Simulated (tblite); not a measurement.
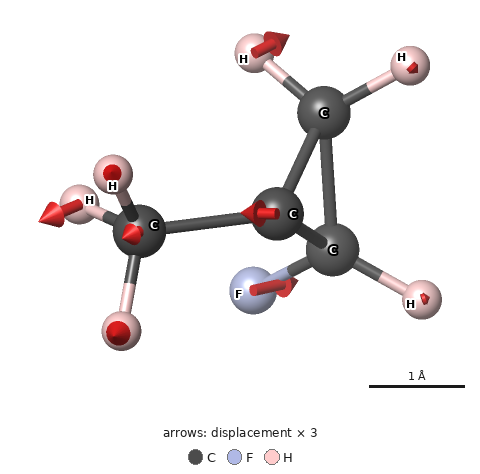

This is a relaxation of C$_{4}$H$_{6}$F (multiplicity 2). The starting structure is drawn; red arrows show the displacements, 3 times their true length. The two geometries are superimposed by the best rigid fit.

A ball-and-stick model, seen at a tilt.

All numbers below come from tblite, GFN2-xTB geometry optimisation, gas phase. 

**What happened in the run?**

After 32 geometry steps the energy has fallen by 3.95 kcal/mol. The F atom moves most after the best rigid fit: 0.22 Å. Largest moves by element: F 0.22 Å, H 0.19 Å, C 0.15 Å. Near-neighbour distances that change, for instance: C–C 1.441 → 1.470 Å, C–C 1.494 → 1.469 Å, C–F 1.364 → 1.379 Å, C–C 1.505 → 1.518 Å. Bond angles that change, for instance: C–C–C 123.0° → 132.8°, C–C–H 118.1° → 123.1°, C–C–H 116.1° → 120.6°. Cost: 0.11 s on 1 thread of Arm Neoverse V1, on a shared host.
